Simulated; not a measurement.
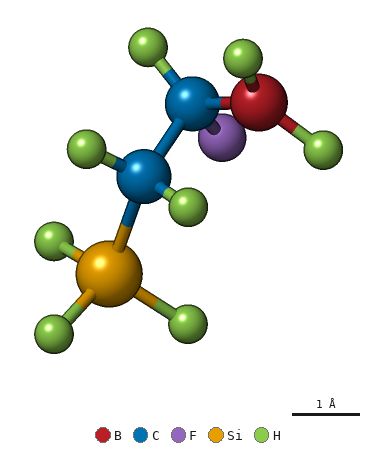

C₂H₈BFSi, before the relaxation. The picture is a ball-and-stick view, seen from a free direction.

The start comes from PBE-D4/def2-SVP.

Level of theory: RKS PBE0-D4/def2-TZVP.

The input:
```yaml
crystal:
  periodic: [false, false, false]
  atoms:
    - {symbol: B, position_ang: [-1.802885, -0.156679, 0.666429]}
    - {symbol: C, position_ang: [-0.976551, 0.630135, -0.372699]}
    - {symbol: F, position_ang: [-0.398536, 1.837099, 0.046416]}
    - {symbol: C, position_ang: [0.045353, -0.538626, -0.254842]}
    - {symbol: Si, position_ang: [1.844116, 0.102122, -0.118163]}
    - {symbol: H, position_ang: [-1.636015, 0.083659, 1.844359]}
    - {symbol: H, position_ang: [-2.536715, -1.052629, 0.297102]}
    - {symbol: H, position_ang: [-1.318895, 0.750655, -1.417408]}
    - {symbol: H, position_ang: [-0.108835, -1.140972, 0.690271]}
    - {symbol: H, position_ang: [-0.059622, -1.253851, -1.093421]}
    - {symbol: H, position_ang: [2.155932, 0.998741, -1.280253]}
    - {symbol: H, position_ang: [2.742969, -1.104508, -0.175345]}
    - {symbol: H, position_ang: [2.069985, 0.810054, 1.182353]}
basis:
  gaussian: {orbitals: def2-TZVP}
hamiltonian: {xc: pbe0, dispersion: d4}
relax: {f_tol: 0.005, max_steps: 150}
```

> Where does the relaxation end?

H6 moves most after the best rigid fit: 0.51 Å. Largest moves by element: H 0.51 Å, F 0.32 Å, B 0.24 Å, C 0.19 Å, Si 0.13 Å. Near-neighbour distances that change, for instance: C4–H9 1.131 → 1.102 Å, C4–Si5 1.914 → 1.891 Å, B1–H7 1.216 → 1.195 Å, B1–H6 1.214 → 1.194 Å. Bond angles that change, for instance: B1–C2–C4 85.3° → 96.2°, B1–C2–H8 121.7° → 118.5°, Si5–C4–H9 104.3° → 107.0°. After 14 accepted moves (15 points after the start) the energy has fallen by 5.77 kJ/mol. Largest force component: 0.59 eV/Å at the start, 0.0027 eV/Å at the end. The line search rejected the trial step at point 13 of the run, counted from 0.

The structure at the end:

```xyz
13

B    -2.0194   -0.1351    0.5693
C    -0.9054    0.5695   -0.2299
F    -0.4104    1.7409    0.3464
C     0.1383   -0.5578   -0.0891
Si    1.9044    0.1039   -0.2329
H    -2.1316    0.0834    1.7377
H    -2.6559   -0.9932    0.0347
H    -1.0752    0.7786   -1.2878
H     0.0655   -1.0739    0.8817
H    -0.0217   -1.3097   -0.8651
H     2.0198    0.9427   -1.4529
H     2.8146   -1.0664   -0.3618
H     2.2972    0.8821    0.9646
```

The end point in the same view:

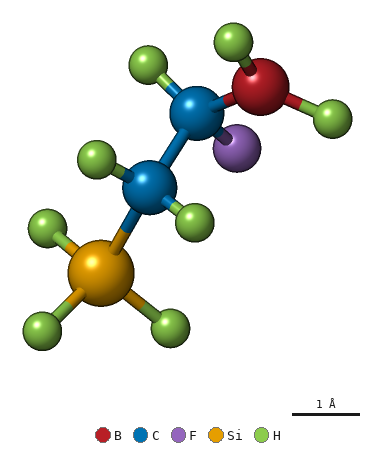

Time and hardware: the PBE0-D4/def2-TZVP relaxation behind this (13 atoms in its input) took 96 s (wall time) on 4 threads (processor not recorded). The program was a development build.
